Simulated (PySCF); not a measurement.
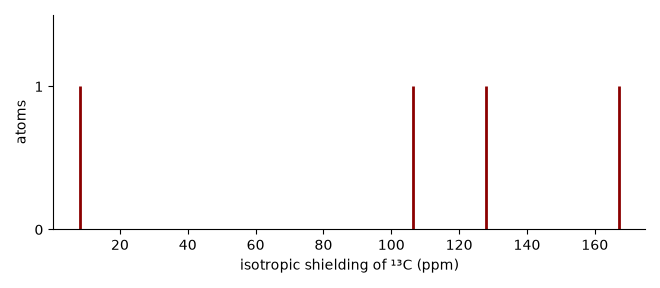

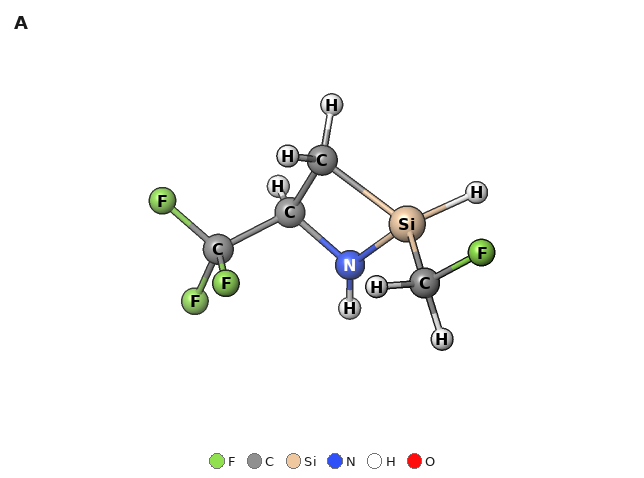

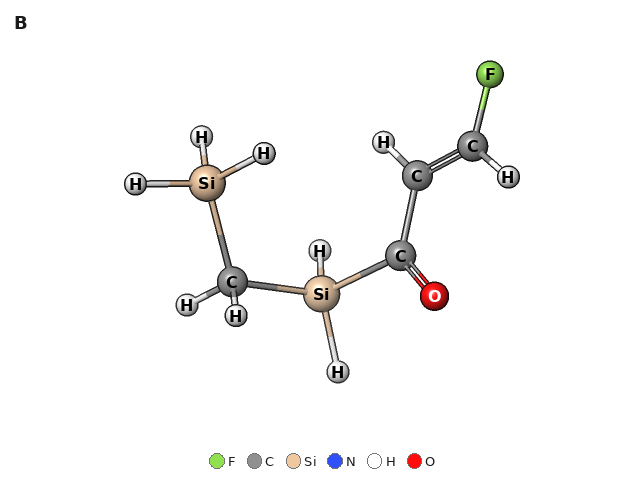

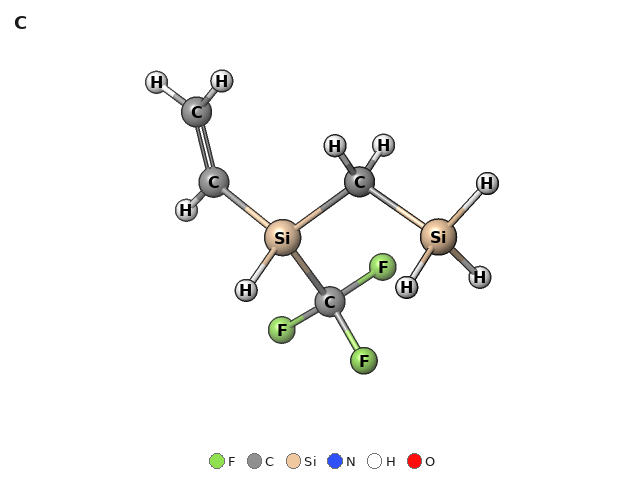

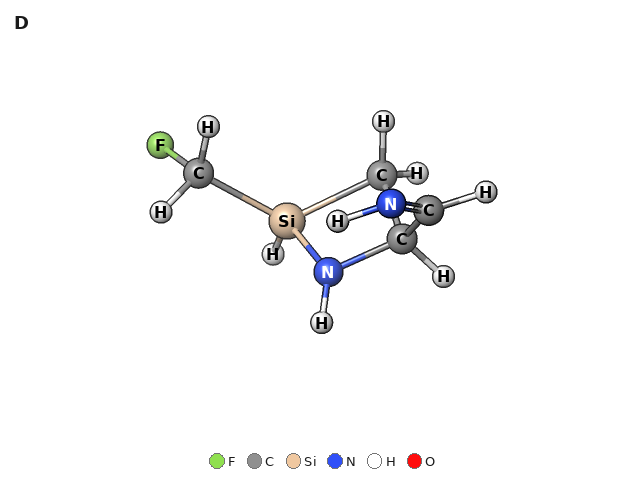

The sticks are computed shieldings of one of the molecules, for one fixed geometry (GFN2-xTB) with near-equal lines merged to their mean. Low shielding means a high chemical shift. Method: GIAO PBE0/pcSseg-1 NMR shielding, non-relativistic, gas phase (PySCF 2.14.0).

### Which molecule gives this pattern?

D, `[H]/N=C\[C@@H]1C[Si@H](CF)N1`. Its 4 C atoms give lines at 8.3, 106.4, 127.8, 167.0 ppm.

The geometry is semi-empirical. Around Si such bond lengths and angles can be off by a tenth of an ångström or more and by several degrees, and values that hang on the shape move with them.

Time and hardware: 4 timed runs behind this (PBE0/pcSseg-1 NMR shielding; inputs of 17 to 18 atoms) needed 81 s to 2.2 min of wall time each, on one thread of Intel Xeon at 2.5 GHz. The hosts were shared, so the times are rough.
